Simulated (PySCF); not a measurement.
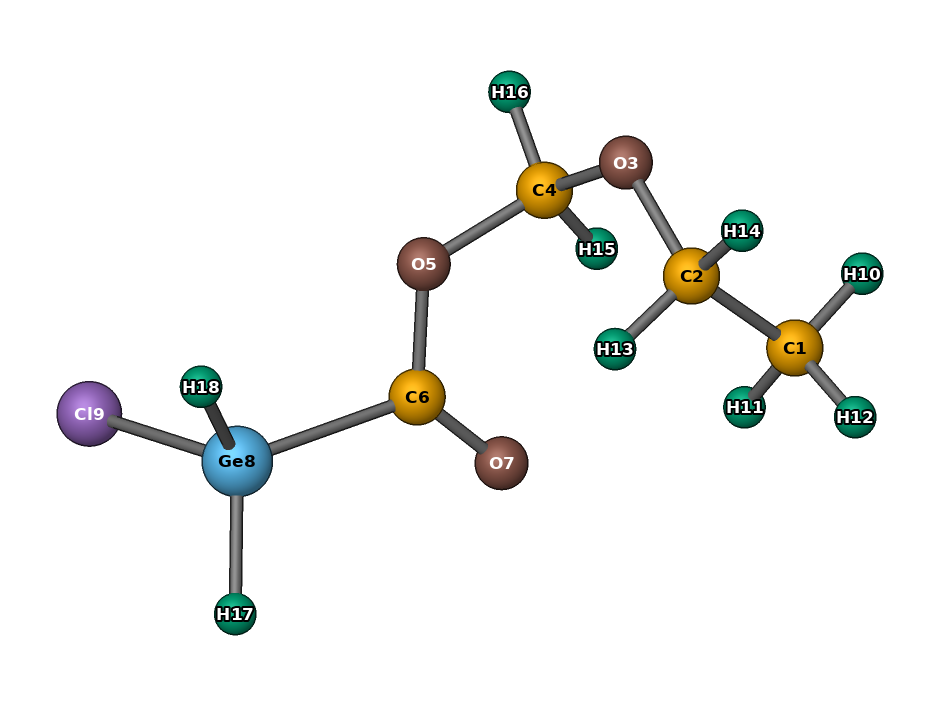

The questions are on isotropic NMR shieldings of the H atoms. The geometry was computed by an optimisation with GFN2-xTB. No frequency run is at hand to confirm it as a minimum. Method: GIAO PBE0/pcSseg-1 NMR shielding, non-relativistic, gas phase (PySCF 2.14.0).

Which H atom is the most shielded (lowest chemical shift)?

Answer. H12 (30.93 ppm).

Which H atom is the least shielded (highest chemical shift)?

Answer. H15 (25.27 ppm).

How wide is the range of H shifts?

Answer. 5.65 ppm.

Give the isotropic NMR shieldings of the H atoms atom by atom.

```
atom  σ (ppm)
 H10    30.71
 H11    29.36
 H12    30.93
 H13    28.24
 H14    27.75
 H15    25.27
 H16    26.69
 H17    26.33
 H18    26.13
```

The geometry is semi-empirical. Around Ge such bond lengths and angles can be off by a tenth of an ångström or more and by several degrees, and values that hang on the shape move with them.

The PBE0/pcSseg-1 NMR shielding run behind this (18 atoms in its input) took 51 s of wall time on one thread of Intel Xeon Platinum 8488C, with a peak memory of 1.1 GiB. The host was shared with other jobs, which can slow a run.
